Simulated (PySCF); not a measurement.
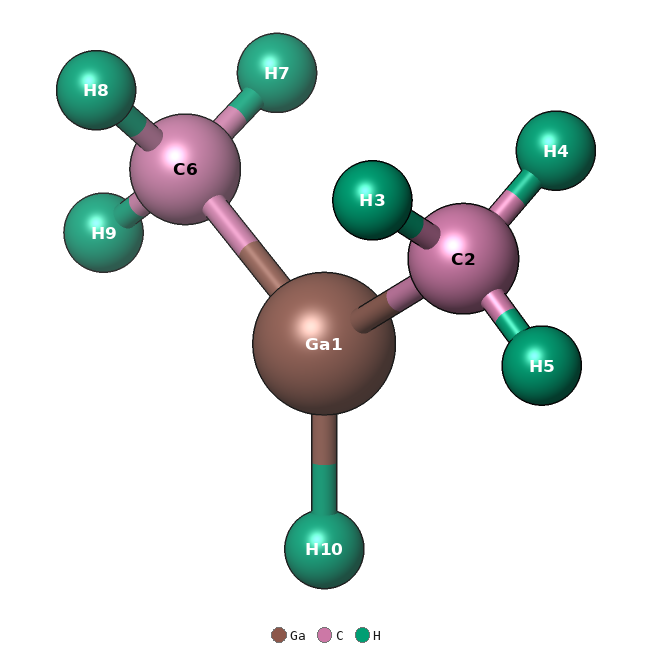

Computed geometry: PBE0-D3(BJ)/def2-SVP optimisation. No frequency run is at hand to confirm it as a minimum. Level of theory: delta-SCF UKS SCAN, pcX-2 on the ionised atom (unc-x2c-TZVPall on a metal), pcseg-1 elsewhere, spin-free X2C (PySCF 2.14.0).

Give the core-electron binding energies (to vacuum) of C2 1s.

```
atom  level  binding energy (eV)
  C2     1s                289.8
```

Timing: the PySCF run behind this (10 atoms in its input) took 3.2 s (wall time) on one thread (processor not recorded).
